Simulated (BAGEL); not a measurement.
# GePH4Cl (SMILES [PH2][GeH2][Cl]) at RI-MP2/6-31G(d) (density fitting with qzvpp-jkfit, spherical functions)

What is the energy change on altering one bond length of GePH4Cl at RI-MP2/6-31G* (density fitting with qzvpp-jkfit, spherical functions)? 

The calculation is run with BAGEL 1.2.2.

28 further runs of the same task are left out: 28 set aside as unsound or not needed.

## (1) The molecule

The species is GePH4Cl (7 atoms), meant as a singlet with charge 0. As SMILES, `[PH2][GeH2][Cl]`. The shape comes from GFN2-xTB, which is rough for such elements, and wasn't checked as a minimum. This is one conformer, not always the lowest.

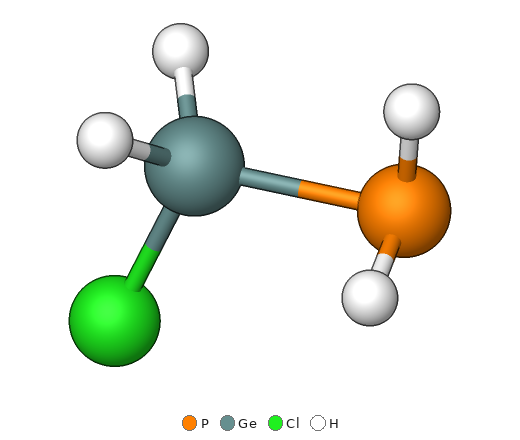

The structure, seen from a chosen angle (phosphorus orange, germanium teal, chlorine green, hydrogen white).

## (2) A single-point energy at RI-MP2/6-31G(d) (density fitting with qzvpp-jkfit, spherical functions)

input.json reads:

```json
{ "bagel" : [

{
  "title" : "molecule",
  "basis" : "6-31gs.json",
  "df_basis" : "qzvpp-jkfit",
  "angstrom" : true,
  "geometry" : [
    { "atom" : "P", "xyz" : [   -0.848280,    0.159240,   -1.350800 ] },
    { "atom" : "Ge", "xyz" : [    0.627510,   -0.161770,    0.396700 ] },
    { "atom" : "Cl", "xyz" : [    1.884440,    1.522000,    0.563350 ] },
    { "atom" : "H", "xyz" : [   -1.663390,   -0.887510,   -0.937300 ] },
    { "atom" : "H", "xyz" : [   -1.581720,    1.096660,   -0.630550 ] },
    { "atom" : "H", "xyz" : [    0.036210,   -0.374130,    1.787390 ] },
    { "atom" : "H", "xyz" : [    1.545220,   -1.354480,    0.171220 ] }
  ]
},
{ "title" : "hf" },
{ "title" : "mp2", "ncore" : 19 }

]}
```

The basis set 6-31G* is read from a file made from the Basis Set Exchange's data (not shown).

The run is started by

```sh
$ BAGEL_NUM_THREADS=1 BAGEL input.json > input.out
```

The program printed:

```text
* using 1 threads per process

  ===============================================================
  ===============================================================

  *** Geometry ***

  { "atom" : "P", "xyz" : [     -1.603017,      0.300920,     -2.552642 ] },
  { "atom" : "Ge", "xyz" : [      1.185822,     -0.305701,      0.749654 ] },
  { "atom" : "Cl", "xyz" : [      3.561075,      2.876163,      1.064577 ] },
  { "atom" : "H", "xyz" : [     -3.143352,     -1.677151,     -1.771240 ] },
  { "atom" : "H", "xyz" : [     -2.989018,      2.072387,     -1.191567 ] },
  { "atom" : "H", "xyz" : [      0.068427,     -0.707003,      3.377678 ] },
  { "atom" : "H", "xyz" : [      2.920043,     -2.559596,      0.323559 ] },

  Number of auxiliary basis functions:      594

  Since a DF basis is specified, we compute 2- and 3-index integrals:
    o Being stored without compression. Storage requirement is 0.027 GB

  Number of basis functions:       76
  Number of electrons      :       68

    * METHOD: MOLECULE                             0.49

  *** RHF ***

  === Nuclear Repulsion ===
   346.5120747882

      * DIIS with orbital gradients will be used.

  === RHF iteration (6-31gs.json) ===
      0      -2877.58424218          0.00745071           0.18
      1      -2877.63229827          0.00312247           0.10
      2      -2877.63850772          0.00114040           0.10
      3      -2877.63942703          0.00030979           0.10
      4      -2877.63949227          0.00006271           0.10
      5      -2877.63949896          0.00001302           0.10
      6      -2877.63949928          0.00000335           0.10
      7      -2877.63949930          0.00000095           0.10
      8      -2877.63949930          0.00000025           0.10
      9      -2877.63949930          0.00000010           0.10
     10      -2877.63949930          0.00000004           0.10
     11      -2877.63949930          0.00000001           0.10
     12      -2877.63949930          0.00000000           0.10
    * SCF iteration converged.

    * Permanent dipole moment:
           (    0.742832,     0.669907,    -0.113514) a.u.

    * METHOD: HF                                   1.69

  *** RHF ***

  === Nuclear Repulsion ===
   346.5120747882

      * DIIS with orbital gradients will be used.

  === RHF iteration (6-31gs.json) ===
      0      -2877.63949930          0.00000000           0.10
    * SCF iteration converged.

    * Permanent dipole moment:
           (    0.742832,     0.669907,    -0.113514) a.u.

  === DF-MP2 calculation ===

    * freezing 19 orbitals
    * 3-index integral transformation done
    * assembly done

      MP2 correlation energy:   -0.4721910069      0.03

      MP2 total energy:       -2878.1116903076

    * METHOD: MP2                                  0.25

  ===============================================================
```

Wall time 2.6 s (1 thread of Intel Xeon Platinum 8375C at 2.90GHz (Ice Lake), shared host); peak memory 0.15 GiB.

## (3) The distorted shape, same level

calc.json reads:

```json
{ "bagel" : [

{
  "title" : "molecule",
  "basis" : "6-31gs.json",
  "df_basis" : "qzvpp-jkfit",
  "angstrom" : true,
  "geometry" : [
    { "atom" : "P", "xyz" : [      -0.985959,       0.338176,      -1.316972 ] },
    { "atom" : "Ge", "xyz" : [       0.489831,       0.017166,       0.430528 ] },
    { "atom" : "Cl", "xyz" : [       1.746761,       1.700936,       0.597178 ] },
    { "atom" : "H", "xyz" : [      -1.801069,      -0.708574,      -0.903472 ] },
    { "atom" : "H", "xyz" : [      -1.719399,       1.275596,      -0.596722 ] },
    { "atom" : "H", "xyz" : [      -0.101469,      -0.195194,       1.821218 ] },
    { "atom" : "H", "xyz" : [       1.545220,      -1.354480,       0.171220 ] }
  ]
},

{
  "title" : "hf"
},

{
  "title" : "mp2",
  "ncore" : 19
}

]}
```

The basis set 6-31G* is read from a file made from the Basis Set Exchange's data (not shown).

The run is started by

```sh
$ BAGEL_NUM_THREADS=1 BAGEL calc.json > calc.out
```

The program printed:

```text
* using 1 threads per process

  ===============================================================
  ===============================================================

  *** Geometry ***

  { "atom" : "P", "xyz" : [     -1.863192,      0.639060,     -2.488716 ] },
  { "atom" : "Ge", "xyz" : [      0.925646,      0.032439,      0.813580 ] },
  { "atom" : "Cl", "xyz" : [      3.300900,      3.214303,      1.128503 ] },
  { "atom" : "H", "xyz" : [     -3.403527,     -1.339011,     -1.707315 ] },
  { "atom" : "H", "xyz" : [     -3.249193,      2.410527,     -1.127641 ] },
  { "atom" : "H", "xyz" : [     -0.191749,     -0.368863,      3.441603 ] },
  { "atom" : "H", "xyz" : [      2.920043,     -2.559596,      0.323559 ] },

  Number of auxiliary basis functions:      594

  Since a DF basis is specified, we compute 2- and 3-index integrals:
    o Being stored without compression. Storage requirement is 0.027 GB

  Number of basis functions:       76
  Number of electrons      :       68

    * METHOD: MOLECULE                             0.50

  *** RHF ***

  === Nuclear Repulsion ===
   344.7373176985

      * DIIS with orbital gradients will be used.

  === RHF iteration (6-31gs.json) ===
      0      -2877.57240277          0.00741286           0.11
      1      -2877.62060126          0.00318718           0.10
      2      -2877.62708575          0.00113890           0.10
      3      -2877.62804397          0.00031709           0.10
      4      -2877.62811272          0.00006297           0.10
      5      -2877.62811951          0.00001360           0.10
      6      -2877.62811985          0.00000357           0.10
      7      -2877.62811987          0.00000097           0.10
      8      -2877.62811987          0.00000027           0.10
      9      -2877.62811987          0.00000011           0.11
     10      -2877.62811987          0.00000004           0.11
     11      -2877.62811987          0.00000001           0.11
     12      -2877.62811987          0.00000000           0.11
    * SCF iteration converged.

    * Permanent dipole moment:
           (    0.860039,     0.511487,    -0.127836) a.u.

    * METHOD: HF                                   1.64

  *** RHF ***

  === Nuclear Repulsion ===
   344.7373176985

      * DIIS with orbital gradients will be used.

  === RHF iteration (6-31gs.json) ===
      0      -2877.62811987          0.00000000           0.10
    * SCF iteration converged.

    * Permanent dipole moment:
           (    0.860039,     0.511487,    -0.127836) a.u.

  === DF-MP2 calculation ===

    * freezing 19 orbitals
    * 3-index integral transformation done
    * assembly done

      MP2 correlation energy:   -0.4736215157      0.04

      MP2 total energy:       -2878.1017413902

    * METHOD: MP2                                  0.26

  ===============================================================
```

Run time: 2.6 s. Hardware: 1 thread of Intel Xeon Platinum 8375C at 2.90GHz (Ice Lake), shared host; peak memory 0.15 GiB.

## (4) What came out

Level: RI-MP2/6-31G* (density fitting with qzvpp-jkfit, spherical functions), 19 core orbitals frozen.

| quantity | value |
| --- | --- |
| first shape: total energy | -2878.11169 Eh |
| first shape: correlation energy (19 core orbitals frozen) | -472.2 mEh |
| distorted shape: total energy | -2878.10174 Eh |
| distorted shape: correlation energy (19 core orbitals frozen) | -473.6 mEh |
| energy change with the Ge2–H7 bond stretched from 1.522 to 1.750 Å | 0.271 eV |

**Reading.** With the Ge2–H7 bond stretched from 1.522 to 1.750 Å the energy rises by 0.27 eV (26.1 kJ/mol). The first shape isn't relaxed at this level, so the change isn't measured from a minimum.
